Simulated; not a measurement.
```yaml
atoms:
  - { symbol: In, position_ang: [-0.7465, 0.6957, -0.4063] }
  - { symbol: C, position_ang: [0.8562, -2.1958, -0.8057] }
  - { symbol: C, position_ang: [-2.0618, 0.2674, -2.0442] }
  - { symbol: C, position_ang: [-0.8771, 0.2446, 1.6937] }
  - { symbol: H, position_ang: [1.3930, -1.3386, -1.2157] }
  - { symbol: S, position_ang: [1.1524, 2.0363, -1.1028] }
  - { symbol: Zn, position_ang: [2.1732, 1.9885, 0.7792] }
  - { symbol: S, position_ang: [3.2078, 1.8497, 2.6812] }
  - { symbol: H, position_ang: [0.7675, -2.1007, 0.2772] }
  - { symbol: H, position_ang: [-0.1349, -2.2698, -1.2569] }
  - { symbol: H, position_ang: [1.4136, -3.1031, -1.0372] }
  - { symbol: H, position_ang: [-1.4704, -0.0479, -2.9044] }
  - { symbol: H, position_ang: [-2.6056, 1.1738, -2.3166] }
  - { symbol: H, position_ang: [-2.7794, -0.5122, -1.7880] }
  - { symbol: H, position_ang: [-1.4770, -0.6513, 1.8586] }
  - { symbol: H, position_ang: [-1.3546, 1.0794, 2.2119] }
  - { symbol: H, position_ang: [0.1137, 0.0965, 2.1268] }
  - { symbol: H, position_ang: [2.4299, 2.7877, 3.2496] }
```

The product side of a reaction path; geometry: PBE0-D4/def2-TZVP; core potentials replace the inner electrons of In.

All numbers below come from RKS PBE0-D4/def2-TZVPP.

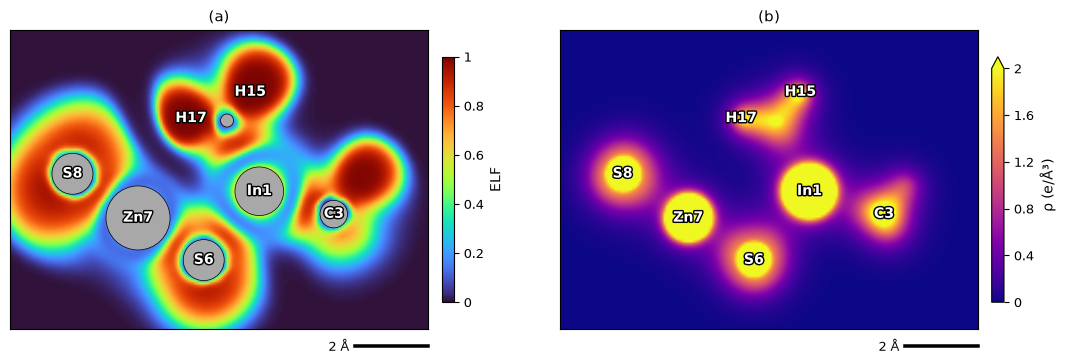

C₂H₇InS₂Zn···CH₄. (a) electron localisation function; (b) electron density on the plane of atoms In1, S6 and Zn7. Grey discs cover the atomic cores in the ELF map.

Q: Describe what can be read from this map.

A: The plane passes through In, C, S, Zn and H nuclei. Zn–S (2.14 Å): ρ is about 0.71 e/Å³ halfway; the ELF peaks at about 0.80 in the valence shell of S, 0.9 Å from its nucleus, and is about 0.55 at the midpoint. C–In (2.14 Å): the density is about 0.69 e/Å³ at the midpoint; the ELF peaks at about 0.90 in the valence shell of C, 0.7 Å from its nucleus, and drops to about 0.20 between the two atoms. In–S (2.43 Å): the density is about 0.52 e/Å³ at the midpoint; the ELF peaks at about 0.85 in the valence shell of S, 0.9 Å from its nucleus, and drops to about 0.15 between the two atoms. The ELF also peaks beside S6 and S8, away from the bonds: lone-pair regions.

Timing: the PBE0-D4/def2-TZVPP run behind this (18 atoms in its input) took 4.9 s on one NVIDIA H100 GPU, with 4 threads of AMD EPYC 7R13. Command: `dft run in.yaml --threads 4 --pin off --events-out ev --progress --plain --max-ram 66560MiB --backend cuda --devices 0, --max-vram 37GiB`. The host and GPU were shared, so the time is rough. The program was a development build.
